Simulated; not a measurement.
# HfHg: one candidate of a structure search, part 2 of 3

Aim: relax a trial structure of HfHg and see where it ends.

DFT PBE, scalar-relativistic, plane waves, PAW.

**3. Coarse relaxation**

input.yaml reads:

```yaml
crystal:
  lattice:
    - [3.40550221, 0.0, 0.0]
    - [-1.70275111, 2.94925143, 0.0]
    - [0.0, 0.0, 5.05169388]
  atoms:
    - { symbol: Hf, position: [0.0, 0.0, 0.0] }
    - { symbol: Hg, position: [0.33333333, 0.66666667, 0.5] }
basis:
  ecutwfc: 420
kpoints:
  mp_grid: { grid: [6, 6, 4] }
hamiltonian:
  xc: pbe
scf:
  occupations: { method: gaussian, width: 0.1 }
  lower_state_search: "off"
output:
  forces: true
  stress: true
  eigenvalues: true
relax:
  adjacent_minimum: "off"
  f_tol: 0.04
  max_steps: 70
  cell: { stress_tol: 0.4 }
```

On the command line:

```bash
$ dft run input.yaml --threads 1 --pin off --max-ram 2560MiB --backend cpu --events-out ev --progress --plain --runs-dir out
```

The program printed:

```text
Warning: RAYON_NUM_THREADS=1 ignored (pool sized by the plan → 1); use --threads N
Engine: dft, x86_64-unknown-linux-gnu
[... 4 set-up lines as earlier in the session ...]
  parameter kappa = 0.804
  parameter beta = 0.06672455060314922
  exchange = pbe_x(kappa = kappa, mu = beta*pi^2/3)
  correlation = pbe_c(beta = beta)
Crystal: 2 atoms, lattice volume = 50.738 Å³
Basis set: ecut = 420 eV, 989 PW (Γ), exchange–correlation on 48×48×72 points (8 copies of the dense FFT grid, shifted against one another)
Bands: 28, of which v1, the nominal top of the filled ones, is band 23 counted from 1 (22 counted from 0)
[... 2 set-up lines as earlier in the session ...]
k-points: 21 of 144 (time reversal used)
Non-local potential: Hf, projectors of the file, l = 0: 3, l = 1: 2, l = 2: 2, l = 3: 3
Non-local potential: Hg, projectors of the file, l = 0: 3, l = 1: 2, l = 2: 2, l = 3: 1
PAW form: soft (Blöchl's): semilocal exchange-correlation on the pseudo side does not see the compensation charge
PAW one-centre angular grid: Hf, 590 points (default); XC on 64 Gauss nodes
PAW one-centre angular grid: Hg, 590 points (default); XC on 64 Gauss nodes
Initial density: superposition of atomic densities (neutral atoms: chi_scale 0, normalization atom), corrected by the library's trained network
Initial wavefunctions: pseudopotential atomic-orbital guess
Functional: x = pbe(κ = 0.804, μ = 0.2195149727645171), c = pbe(β = 0.06672455060314922)
SCF iter   1: F=—  HF=-29534.400767 eV  |F-HF|=—  |Δ(HF+E_count)|=         —  Δρ=4.18e-3  dr2=5.78e-3  ethr=1.77e-3  ⟨swp⟩=4.6  Hψ=2016  notcnv=0
preconditioner: auto → Kerker (q_TF=auto, 2.684 Å⁻¹)  [metal: Δε(μ)=0.029 eV  Ē_g=11.495 eV  σ=0.100 eV  W_gap=0.16  n_scr=22 (ndim 8)  ℏωp=28.6 eV  f_vac=0.000  D(μ)=3.57/eV (n_scr^D=34)]
SCF iter   2: F=—  HF=-29534.401232 eV  |F-HF|=—  |Δ(HF+E_count)|=   4.66e-4  Δρ=2.56e-3  dr2=2.22e-3  ethr=1.26e-5  ⟨swp⟩=2.0  Hψ=856  notcnv=0
SCF iter   3: F=—  HF=-29534.401473 eV  |F-HF|=—  |Δ(HF+E_count)|=   2.41e-4  Δρ=4.80e-4  dr2=1.13e-4  ethr=4.83e-6  ⟨swp⟩=2.0  Hψ=897  notcnv=0
SCF iter   4: F=—  HF=-29534.401343 eV  |F-HF|=—  |Δ(HF+E_count)|=   1.30e-4  Δρ=2.41e-4  dr2=1.96e-5  ethr=2.47e-7  ⟨swp⟩=2.0  Hψ=982  notcnv=0
SCF iter   5: F=—  HF=-29534.401363 eV  |F-HF|=—  |Δ(HF+E_count)|=   2.00e-5  Δρ=8.79e-5  dr2=3.68e-6  ethr=4.27e-8  ⟨swp⟩=2.3  Hψ=974  notcnv=0
SCF iter   6: F=—  HF=-29534.401363 eV  |F-HF|=—  |Δ(HF+E_count)|=   3.08e-7  Δρ=1.80e-5  dr2=2.13e-7  ethr=7.99e-9  ⟨swp⟩=2.0  Hψ=662  notcnv=0
SCF iter   7: F=-29534.401363 eV  HF=-29534.401363 eV  |F-HF|=1.26e-8  |Δ(HF+E_count)|=   5.00e-8  Δρ=7.33e-6  dr2=2.85e-8  ethr=2.17e-10  ⟨swp⟩=5.5  Hψ=2172  notcnv=0
SCF 1 converged in 7 iterations: F = -29534.401363 eV  dr2 = 2.85e-8
relax step   1: F+E_penalty+E_count = -29534.40136312 eV  Δ(F+E_penalty+E_count) = +0.000e0 eV  max|allowed force component| = 4.626e-17 eV/Å  Δτ_max = 0.0000 Å  P = -9.678 GPa  Ω = 50.738 Å³  (7 SCF iters, dr2 threshold 1.00e-7 eV, accepted)
Crystal: 2 atoms, lattice volume = 43.848 Å³
Basis set: ecut = 420 eV, 869 PW (Γ), exchange–correlation on 48×48×72 points (8 copies of the dense FFT grid, shifted against one another)
Initial density: handed on by an earlier stage of this run
Initial wavefunctions: those handed on with the density
iter 1 solved again at ethr=2.19e-3 eV; its pass at ethr=3.10e-3 eV (dr2=1.01e0 eV) is discarded
SCF iter   1: F=—  HF=-29534.860114 eV  |F-HF|=—  |Δ(HF+E_count)|=         —  Δρ=2.53e-2  dr2=1.01e0  ethr=2.19e-3  ⟨swp⟩=1.0  Hψ=2886  notcnv=0
preconditioner: auto → Kerker (q_TF=auto, 2.750 Å⁻¹)  [metal: Δε(μ)=0.032 eV  Ē_g=15.637 eV  σ=0.100 eV  W_gap=0.18  n_scr=22 (ndim 8)  ℏωp=33.6 eV  f_vac=0.000  D(μ)=2.18/eV (n_scr^D=22)]
SCF iter   2: F=—  HF=-29534.703327 eV  |F-HF|=—  |Δ(HF+E_count)|=   1.57e-1  Δρ=1.27e-2  dr2=3.22e-1  ethr=2.19e-3  ⟨swp⟩=2.0  Hψ=678  notcnv=0
SCF iter   3: F=—  HF=-29534.637620 eV  |F-HF|=—  |Δ(HF+E_count)|=   6.57e-2  Δρ=3.94e-3  dr2=1.45e-2  ethr=7.00e-4  ⟨swp⟩=2.1  Hψ=898  notcnv=0  defer=10
SCF iter   4: F=—  HF=-29534.632355 eV  |F-HF|=—  |Δ(HF+E_count)|=   5.26e-3  Δρ=2.66e-3  dr2=2.99e-3  ethr=3.15e-5  ⟨swp⟩=2.0  Hψ=982  notcnv=0  defer=10
SCF iter   5: F=—  HF=-29534.630773 eV  |F-HF|=—  |Δ(HF+E_count)|=   1.58e-3  Δρ=1.22e-3  dr2=9.20e-4  ethr=6.50e-6  ⟨swp⟩=2.0  Hψ=781  notcnv=0  defer=10
SCF iter   6: F=—  HF=-29534.630554 eV  |F-HF|=—  |Δ(HF+E_count)|=   2.18e-4  Δρ=3.22e-4  dr2=8.23e-5  ethr=2.00e-6  ⟨swp⟩=2.0  Hψ=720  notcnv=0  defer=10
SCF iter   7: F=—  HF=-29534.630527 eV  |F-HF|=—  |Δ(HF+E_count)|=   2.70e-5  Δρ=1.00e-4  dr2=5.49e-6  ethr=1.79e-7  ⟨swp⟩=2.1  Hψ=950  notcnv=0  defer=10
SCF iter   8: F=—  HF=-29534.630524 eV  |F-HF|=—  |Δ(HF+E_count)|=   3.04e-6  Δρ=2.40e-5  dr2=3.56e-7  ethr=1.19e-8  ⟨swp⟩=2.0  Hψ=981  notcnv=0  defer=10
SCF iter   9: F=-29534.630524 eV  HF=-29534.630524 eV  |F-HF|=4.41e-8  |Δ(HF+E_count)|=   2.28e-8  Δρ=8.30e-6  dr2=5.83e-8  ethr=4.35e-10  ⟨swp⟩=6.8  Hψ=2370  notcnv=0
SCF 2 converged in 9 iterations: F = -29534.630524 eV  dr2 = 5.83e-8
relax step   2: F+E_penalty+E_count = -29534.63052408 eV  Δ(F+E_penalty+E_count) = -2.292e-1 eV  max|allowed force component| = 6.939e-17 eV/Å  Δτ_max = 0.0000 Å  P = +0.581 GPa  Ω = 43.848 Å³  energy of the carried Pulay correction = +1.941e-3 eV  (9 SCF iters, dr2 threshold 2.00e-7 eV, accepted)
Crystal: 2 atoms, lattice volume = 44.068 Å³
iter 1 solved again at ethr=2.82e-6 eV; its pass at ethr=3.10e-3 eV (dr2=1.30e-3 eV) is discarded
SCF iter   1: F=—  HF=-29534.636632 eV  |F-HF|=—  |Δ(HF+E_count)|=         —  Δρ=1.65e-3  dr2=1.39e-3  ethr=2.82e-6  ⟨swp⟩=2.0  Hψ=3021  notcnv=0
preconditioner: auto → Kerker (q_TF=auto, 2.748 Å⁻¹)  [metal: Δε(μ)=0.044 eV  Ē_g=15.671 eV  σ=0.100 eV  W_gap=0.25  n_scr=22 (ndim 8)  ℏωp=33.6 eV  f_vac=0.000  D(μ)=3.19/eV (n_scr^D=34)]
SCF iter   2: F=—  HF=-29534.636357 eV  |F-HF|=—  |Δ(HF+E_count)|=   2.75e-4  Δρ=8.99e-4  dr2=4.21e-4  ethr=2.82e-6  ⟨swp⟩=1.1  Hψ=591  notcnv=0
SCF iter   3: F=—  HF=-29534.636264 eV  |F-HF|=—  |Δ(HF+E_count)|=   9.27e-5  Δρ=1.57e-4  dr2=7.64e-6  ethr=9.15e-7  ⟨swp⟩=2.1  Hψ=776  notcnv=0
SCF iter   4: F=—  HF=-29534.636269 eV  |F-HF|=—  |Δ(HF+E_count)|=   4.08e-6  Δρ=7.52e-5  dr2=2.30e-6  ethr=1.66e-8  ⟨swp⟩=2.0  Hψ=1045  notcnv=0
SCF iter   5: F=—  HF=-29534.636266 eV  |F-HF|=—  |Δ(HF+E_count)|=   2.53e-6  Δρ=3.25e-5  dr2=3.10e-7  ethr=5.00e-9  ⟨swp⟩=2.0  Hψ=995  notcnv=0
SCF iter   6: F=-29534.636266 eV  HF=-29534.636266 eV  |F-HF|=4.80e-10  |Δ(HF+E_count)|=   8.85e-8  Δρ=6.40e-6  dr2=1.62e-8  ethr=4.35e-10  ⟨swp⟩=4.2  Hψ=2152  notcnv=0
SCF 3 converged in 6 iterations: F = -29534.636266 eV  dr2 = 1.62e-8
relax step   3: F+E_penalty+E_count = -29534.63626609 eV  Δ(F+E_penalty+E_count) = -5.742e-3 eV  max|allowed force component| = 2.776e-17 eV/Å  Δτ_max = 0.0000 Å  P = -0.241 GPa  Ω = 44.068 Å³  energy of the carried Pulay correction = +1.870e-3 eV  (6 SCF iters, dr2 threshold 2.00e-7 eV, accepted)
Crystal: 2 atoms, lattice volume = 43.715 Å³
Basis set: ecut = 420 eV, 857 PW (Γ), exchange–correlation on 48×48×72 points (8 copies of the dense FFT grid, shifted against one another)
iter 1 solved again at ethr=3.89e-5 eV; its pass at ethr=3.10e-3 eV (dr2=1.79e-2 eV) is discarded
SCF iter   1: F=—  HF=-29534.647441 eV  |F-HF|=—  |Δ(HF+E_count)|=         —  Δρ=3.62e-3  dr2=1.79e-2  ethr=3.89e-5  ⟨swp⟩=1.7  Hψ=3390  notcnv=0
preconditioner: auto → Kerker (q_TF=auto, 2.752 Å⁻¹)  [metal: Δε(μ)=0.107 eV  Ē_g=15.662 eV  σ=0.100 eV  W_gap=0.47  n_scr=22 (ndim 8)  ℏωp=33.7 eV  f_vac=0.000  D(μ)=2.87/eV (n_scr^D=34)]
SCF iter   2: F=—  HF=-29534.645203 eV  |F-HF|=—  |Δ(HF+E_count)|=   2.24e-3  Δρ=2.17e-3  dr2=6.77e-3  ethr=3.88e-5  ⟨swp⟩=1.0  Hψ=589  notcnv=0
preconditioner: auto → Resta (q_TF=auto, 2.752 Å⁻¹)  ε∞=5.6  [insulator: Δε(μ)=0.118 eV  Ē_g=15.661 eV  σ=0.100 eV  W_gap=0.51  n_scr=22 (ndim 8)  ℏωp=33.7 eV  f_vac=0.000  D(μ)=2.88/eV (n_scr^D=34)  ε∞_Penn≈5.6]
SCF iter   3: F=—  HF=-29534.643945 eV  |F-HF|=—  |Δ(HF+E_count)|=   1.26e-3  Δρ=4.37e-4  dr2=1.02e-4  ethr=1.47e-5  ⟨swp⟩=2.0  Hψ=900  notcnv=0
SCF iter   4: F=—  HF=-29534.643805 eV  |F-HF|=—  |Δ(HF+E_count)|=   1.39e-4  Δρ=3.27e-4  dr2=4.11e-5  ethr=2.21e-7  ⟨swp⟩=3.0  Hψ=1104  notcnv=0
SCF iter   5: F=—  HF=-29534.643803 eV  |F-HF|=—  |Δ(HF+E_count)|=   2.23e-6  Δρ=8.57e-5  dr2=3.56e-6  ethr=8.93e-8  ⟨swp⟩=2.1  Hψ=958  notcnv=0
SCF iter   6: F=-29534.643803 eV  HF=-29534.643803 eV  |F-HF|=4.05e-8  |Δ(HF+E_count)|=   5.92e-7  Δρ=1.84e-5  dr2=1.71e-7  ethr=4.35e-10  ⟨swp⟩=4.3  Hψ=2950  notcnv=0
SCF 4 converged in 6 iterations: F = -29534.643803 eV  dr2 = 1.71e-7
relax step   4: F+E_penalty+E_count = -29534.64380251 eV  Δ(F+E_penalty+E_count) = -7.536e-3 eV  max|allowed force component| = 9.194e-17 eV/Å  Δτ_max = 0.0000 Å  P = -0.161 GPa  Ω = 43.715 Å³  energy of the carried Pulay correction = +1.968e-3 eV  (6 SCF iters, dr2 threshold 2.00e-7 eV, accepted)
Crystal: 2 atoms, lattice volume = 43.240 Å³
Basis set: ecut = 420 eV, 845 PW (Γ), exchange–correlation on 48×48×72 points (8 copies of the dense FFT grid, shifted against one another)
iter 1 solved again at ethr=1.02e-4 eV; its pass at ethr=3.10e-3 eV (dr2=4.68e-2 eV) is discarded
SCF iter   1: F=—  HF=-29534.649893 eV  |F-HF|=—  |Δ(HF+E_count)|=         —  Δρ=5.62e-3  dr2=4.67e-2  ethr=1.02e-4  ⟨swp⟩=1.8  Hψ=3397  notcnv=0
preconditioner: auto → Kerker (q_TF=auto, 2.757 Å⁻¹)  [metal: Δε(μ)=0.111 eV  Ē_g=15.667 eV  σ=0.100 eV  W_gap=0.47  n_scr=22 (ndim 8)  ℏωp=33.9 eV  f_vac=0.000  D(μ)=2.75/eV (n_scr^D=34)]
SCF iter   2: F=—  HF=-29534.644574 eV  |F-HF|=—  |Δ(HF+E_count)|=   5.32e-3  Δρ=2.84e-3  dr2=1.23e-2  ethr=1.01e-4  ⟨swp⟩=1.1  Hψ=591  notcnv=0
preconditioner: auto → Resta (q_TF=auto, 2.757 Å⁻¹)  ε∞=5.7  [insulator: Δε(μ)=0.115 eV  Ē_g=15.665 eV  σ=0.100 eV  W_gap=0.50  n_scr=22 (ndim 8)  ℏωp=33.9 eV  f_vac=0.000  D(μ)=2.80/eV (n_scr^D=34)  ε∞_Penn≈5.7]
SCF iter   3: F=—  HF=-29534.642934 eV  |F-HF|=—  |Δ(HF+E_count)|=   1.64e-3  Δρ=6.18e-4  dr2=2.11e-4  ethr=2.68e-5  ⟨swp⟩=2.0  Hψ=971  notcnv=0
SCF iter   4: F=—  HF=-29534.642544 eV  |F-HF|=—  |Δ(HF+E_count)|=   3.90e-4  Δρ=3.69e-4  dr2=4.87e-5  ethr=4.59e-7  ⟨swp⟩=2.1  Hψ=1042  notcnv=0
SCF iter   5: F=—  HF=-29534.642568 eV  |F-HF|=—  |Δ(HF+E_count)|=   2.40e-5  Δρ=9.27e-5  dr2=3.26e-6  ethr=1.06e-7  ⟨swp⟩=2.0  Hψ=1013  notcnv=0
SCF iter   6: F=—  HF=-29534.642567 eV  |F-HF|=—  |Δ(HF+E_count)|=   5.84e-7  Δρ=2.07e-5  dr2=2.41e-7  ethr=7.08e-9  ⟨swp⟩=2.3  Hψ=1059  notcnv=0
SCF iter   7: F=-29534.642567 eV  HF=-29534.642567 eV  |F-HF|=4.73e-8  |Δ(HF+E_count)|=   1.14e-7  Δρ=6.77e-6  dr2=2.24e-8  ethr=4.35e-10  ⟨swp⟩=6.5  Hψ=2719  notcnv=0
SCF 5 converged in 7 iterations: F = -29534.642567 eV  dr2 = 2.24e-8
relax step   5: F+E_penalty+E_count = -29534.64256743 eV  Δ(F+E_penalty+E_count) = +1.235e-3 eV  max|allowed force component| = 7.864e-17 eV/Å  Δτ_max = 0.0000 Å  P = +0.473 GPa  Ω = 43.240 Å³  energy of the carried Pulay correction = +2.103e-3 eV  (7 SCF iters, dr2 threshold 2.00e-7 eV, rejected (line search))
Crystal: 2 atoms, lattice volume = 43.569 Å³
iter 1 solved again at ethr=3.16e-5 eV; its pass at ethr=3.10e-3 eV (dr2=1.45e-2 eV) is discarded
SCF iter   1: F=—  HF=-29534.648108 eV  |F-HF|=—  |Δ(HF+E_count)|=         —  Δρ=3.17e-3  dr2=1.47e-2  ethr=3.16e-5  ⟨swp⟩=2.0  Hψ=3108  notcnv=0
preconditioner: auto → Kerker (q_TF=auto, 2.753 Å⁻¹)  [metal: Δε(μ)=0.066 eV  Ē_g=15.669 eV  σ=0.100 eV  W_gap=0.33  n_scr=22 (ndim 8)  ℏωp=33.8 eV  f_vac=0.000  D(μ)=2.47/eV (n_scr^D=22)]
SCF iter   2: F=—  HF=-29534.646246 eV  |F-HF|=—  |Δ(HF+E_count)|=   1.86e-3  Δρ=1.86e-3  dr2=5.41e-3  ethr=3.16e-5  ⟨swp⟩=1.1  Hψ=590  notcnv=0
SCF iter   3: F=—  HF=-29534.645393 eV  |F-HF|=—  |Δ(HF+E_count)|=   8.53e-4  Δρ=5.34e-4  dr2=2.26e-4  ethr=1.18e-5  ⟨swp⟩=2.0  Hψ=956  notcnv=0
SCF iter   4: F=—  HF=-29534.645078 eV  |F-HF|=—  |Δ(HF+E_count)|=   3.16e-4  Δρ=3.15e-4  dr2=5.08e-5  ethr=4.92e-7  ⟨swp⟩=2.6  Hψ=1037  notcnv=0
SCF iter   5: F=—  HF=-29534.645064 eV  |F-HF|=—  |Δ(HF+E_count)|=   1.31e-5  Δρ=1.17e-4  dr2=7.06e-6  ethr=1.10e-7  ⟨swp⟩=2.0  Hψ=1000  notcnv=0
SCF iter   6: F=—  HF=-29534.645063 eV  |F-HF|=—  |Δ(HF+E_count)|=   9.74e-7  Δρ=3.13e-5  dr2=6.48e-7  ethr=1.54e-8  ⟨swp⟩=2.1  Hψ=1007  notcnv=0
SCF iter   7: F=—  HF=-29534.645078 eV  |F-HF|=—  |Δ(HF+E_count)|=   1.48e-5  Δρ=1.22e-5  dr2=9.40e-8  ethr=1.41e-9  ⟨swp⟩=2.0  Hψ=1012  notcnv=0
SCF iter   8: F=—  HF=-29534.645078 eV  |F-HF|=—  |Δ(HF+E_count)|=   7.24e-8  Δρ=2.99e-6  dr2=3.90e-9  ethr=2.04e-10  ⟨swp⟩=2.0  Hψ=1023  notcnv=0
SCF iter   9: F=-29534.645078 eV  HF=-29534.645078 eV  |F-HF|=9.09e-11  |Δ(HF+E_count)|=  3.53e-10  Δρ=9.27e-7  dr2=2.81e-10  ethr=2.78e-12  ⟨swp⟩=5.1  Hψ=2583  notcnv=0
SCF 6 converged in 9 iterations: F = -29534.645078 eV  dr2 = 2.81e-10
relax step   6: F+E_penalty+E_count = -29534.64507824 eV  Δ(F+E_penalty+E_count) = -1.276e-3 eV  max|allowed force component| = 6.476e-17 eV/Å  Δτ_max = 0.0000 Å  P = -0.055 GPa  Ω = 43.569 Å³  energy of the carried Pulay correction = +2.009e-3 eV  (9 SCF iters, accepted)
Initial wavefunctions: pseudopotential atomic-orbital guess (no wavefunctions were taken with the density)
iter 1 solved again at ethr=2.03e-8 eV; its pass at ethr=3.10e-3 eV (dr2=9.32e-6 eV) is discarded
SCF iter   1: F=—  HF=-29534.643294 eV  |F-HF|=—  |Δ(HF+E_count)|=         —  Δρ=3.01e-4  dr2=6.34e-6  ethr=2.03e-8  ⟨swp⟩=3.0  Hψ=3775  notcnv=0
preconditioner: auto → Kerker (q_TF=auto, 2.753 Å⁻¹)  [metal: Δε(μ)=0.008 eV  Ē_g=15.664 eV  σ=0.100 eV  W_gap=0.04  n_scr=22 (ndim 8)  ℏωp=33.8 eV  f_vac=0.000  D(μ)=2.64/eV (n_scr^D=22)]
SCF iter   2: F=—  HF=-29534.643298 eV  |F-HF|=—  |Δ(HF+E_count)|=   4.70e-6  Δρ=1.71e-4  dr2=2.99e-6  ethr=1.38e-8  ⟨swp⟩=2.5  Hψ=1068  notcnv=0
SCF iter   3: F=—  HF=-29534.643303 eV  |F-HF|=—  |Δ(HF+E_count)|=   5.08e-6  Δρ=9.02e-5  dr2=6.75e-7  ethr=6.50e-9  ⟨swp⟩=2.0  Hψ=929  notcnv=0
SCF iter   4: F=—  HF=-29534.643304 eV  |F-HF|=—  |Δ(HF+E_count)|=   5.18e-7  Δρ=9.15e-6  dr2=1.70e-8  ethr=1.47e-9  ⟨swp⟩=2.0  Hψ=1074  notcnv=0
SCF iter   5: F=—  HF=-29534.643304 eV  |F-HF|=—  |Δ(HF+E_count)|=   5.98e-9  Δρ=1.70e-6  dr2=6.24e-10  ethr=2.78e-12  ⟨swp⟩=3.8  Hψ=2634  notcnv=0
SCF iter   6: F=-29534.643304 eV  HF=-29534.643304 eV  |F-HF|=8.73e-11  |Δ(HF+E_count)|=   1.42e-9  Δρ=6.94e-7  dr2=1.53e-10  ethr=1.36e-12  ⟨swp⟩=4.1  Hψ=2040  notcnv=0
SCF 7 converged in 6 iterations: F = -29534.643304 eV  dr2 = 1.53e-10
relax step   7: F+E_penalty+E_count = -29534.64330383 eV  Δ(F+E_penalty+E_count) = +1.774e-3 eV  max|allowed force component| = 8.789e-17 eV/Å  Δτ_max = 0.0000 Å  P = -0.071 GPa  Ω = 43.569 Å³  stress off target by 1.00e-1 GPa  SCF on the basis re-selected at this cell (its energy is not comparable with the rows above)  (6 SCF iters)
basis re-selected at this cell: Δ(F+E_penalty+E_count) = +1.774e-3 eV, ΔP = -0.016 GPa vs the last step (what re-selecting the basis moved, of the pressure what is left beyond the Pulay correction that the steps carried, after the strain that the cell walked since its last selection, with what the two solves' SCF thresholds leave and, on support functions, any second-order correction that the steps lacked; it is no measure of the basis error at this ecutwfc). This SCF's stress stands 1.00e-1 GPa from its target on what of the cell is left free (relax.cell.stress_tol is 4.00e-1 GPa) and its largest allowed force component is 8.79e-17 eV/Å (relax.f_tol is 4.00e-2 eV/Å): within both
SCF converged after 6 iterations
Free energy (F): -29534.643304 eV
Harris-Foulkes:  -29534.643304 eV  (|F-HF|=8.73e-11)
Internal energy: -29534.630091 eV  (E = F + TS)
E sigma→0 (E₀):  -29534.636698 eV
Entropy (-TS):   -0.013213 eV (-6.606 meV/atom)
Fermi energy:    18.574189 eV
--- Per-component energies (eV) ---
  E_band       = -323.625955
  E_kinetic    = 1026.802223
  E_local      = -7499.341388  (includes V_loc(G=0)·N_el)
  E_nonlocal   = -1174.940678
  E_hartree    = 3433.967443
  E_xc         = -521.165199
  E_vxc        = -529.517883  (∫ρ·V_xc dr)
  E_paw        = -16869.577124  (= ΣΔE_a)
  E_vpaw       = 985.436641  (= ΣTr[D̂ρ^β])
  E_aug_tail   = 0.000934  (compensation charges beyond the density's cutoff)
  E_ewald      = -7930.376301
  E_smearing   = -0.013213  (= −TS)
  E_closure    = 0.000000  (closes the sum)
  Σ components = -29534.643304   (vs F -29534.643304, Δ=0.00e0)
--- Forces (eV/Å), atoms counted from 1 ---
  atom   1  Hf     0.00000000    -0.00000000     0.00000000
  atom   2  Hg    -0.00000000     0.00000000    -0.00000000
  max |Σ_I F_I| component: 1.16e-17 eV/Å
--- Stress (GPa, compression-positive) ---
       -0.100177      -0.000000       0.000000
       -0.000000      -0.100177      -0.000000
        0.000000      -0.000000      -0.013181
  P = ⅓ Tr σ = -0.0712 GPa (-0.712 kbar)
--- Band table (eV; the first three rows and the last of 21) ---
  k-point 0: bands = ["-96.6977", "-45.1133", "-45.1000", "-45.1000", "-43.5233", "-12.3315", "-11.8076", "-11.8076", "6.4823", "6.5197", "6.5197", "6.5206", "6.5206", "6.5209", "6.6056", "9.4814", "10.6365", "11.2309", "11.2309", "11.8282", "11.8282", "16.0461", "17.7805", "20.1263", "20.1263", "22.6604", "22.6604", "24.0283"]
  k-point 1: bands = ["-96.6977", "-45.1136", "-45.1000", "-45.1000", "-43.5228", "-12.3361", "-11.8076", "-11.8076", "6.4808", "6.5194", "6.5194", "6.5215", "6.5219", "6.5219", "6.6056", "9.8054", "10.8699", "11.2200", "11.2200", "11.8271", "11.8271", "14.4688", "18.1359", "20.2149", "20.2149", "22.6383", "22.6383", "25.6603"]
  k-point 2: bands = ["-96.6977", "-45.1140", "-45.1000", "-45.1000", "-43.5224", "-12.3406", "-11.8077", "-11.8077", "6.4794", "6.5198", "6.5198", "6.5221", "6.5224", "6.5224", "6.6056", "10.0806", "11.2100", "11.2100", "11.7188", "11.8250", "11.8250", "12.7033", "18.2223", "20.3162", "20.3162", "22.5956", "22.5956", "27.6657"]
  k-point 20: bands = ["-96.6966", "-45.1241", "-45.1239", "-45.1093", "-43.4785", "-12.2339", "-12.2284", "-12.2269", "6.4940", "6.4983", "6.5073", "6.5277", "6.5321", "6.5370", "6.5844", "10.9741", "11.1531", "11.3699", "11.4234", "11.4565", "16.0649", "17.6463", "17.9103", "18.8311", "20.4052", "21.2147", "23.6572", "24.3311"]
--- Relaxed structure (6 steps of the walk, 5 accepted, 1 SCFs on fresh bases) ---
  F+E_penalty+E_count = -29534.64330383 eV   max|allowed force component| = 8.789e-17 eV/Å   (the final SCF, on the basis selected at the relaxed cell)
  cell:  # Å, volume = 43.5688 Å³
    - [3.168084099837792, 2.6854985138141853e-9, 1.1811010723390024e-34]
    - [-1.5840420522446061, 2.7436413104423347, 1.4551765256604668e-34]
    - [1.7520355816021347e-34, 3.504071163204269e-34, 5.0124718094250005]
  atoms:
    - { symbol: Hf, position: [-1.8503717008154225e-17, -9.251858607474692e-18, 0.0] }
    - { symbol: Hg, position: [0.33333333333333337, 0.6666666666666667, 0.5] }
```

It took 45 s on 1 thread of Intel Xeon at 2.50GHz (Skylake/Cascade Lake), shared host; peak memory 0.37 GiB.

Step by step:

```
step  energy from step 1 (eV/cell)  largest force component (eV/Å)  pressure (GPa)  volume (Å³)
   1                        0.0000                          0.0000           -9.68        50.74
   2                       -0.2292                          0.0000            0.58        43.85
   3                       -0.2349                          0.0000           -0.24        44.07
   4                       -0.2424                          0.0000           -0.16        43.71
   5                       -0.2412                          0.0000            0.47        43.24
   6                       -0.2437                          0.0000           -0.06        43.57
   7                       -0.2419                          0.0000           -0.07        43.57
```

Step 1 is the start. Step 7 repeats the geometry before it on a plane-wave basis chosen anew for that cell, so its energy need not be comparable with the rows above. Step 5 was tried and not accepted.

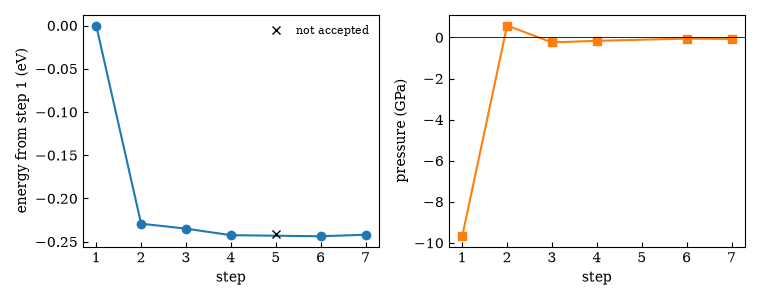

Energy and pressure along the relaxation.

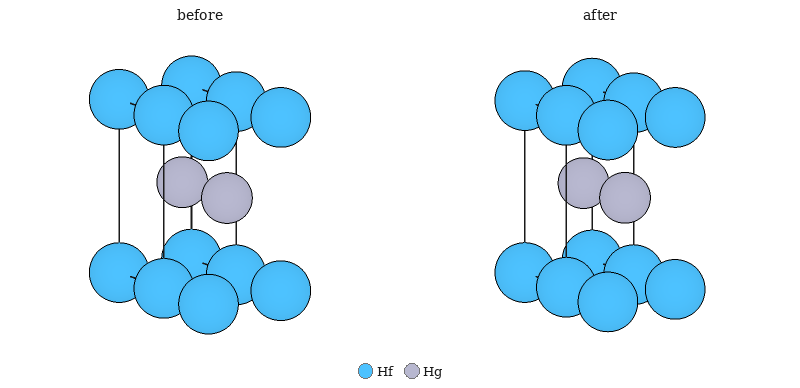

Before and after, at one scale.

|  | before | after | change |
| --- | --- | --- | --- |
| a (Å) | 3.406 | 3.168 | -7.0 % |
| b (Å) | 3.406 | 3.168 | -7.0 % |
| c (Å) | 5.052 | 5.012 | -0.8 % |
| volume (Å³/atom) | 25.37 | 21.78 | -14.1 % |
| shortest distance (Å) | 3.201 | 3.103 | -3.1 % |
| space group (0.01 Å) | P-6m2 | P-6m2 | same |

The run keeps the 12 symmetry operations of the start, so it could not have lowered the symmetry.

[end of part 2 of 3]
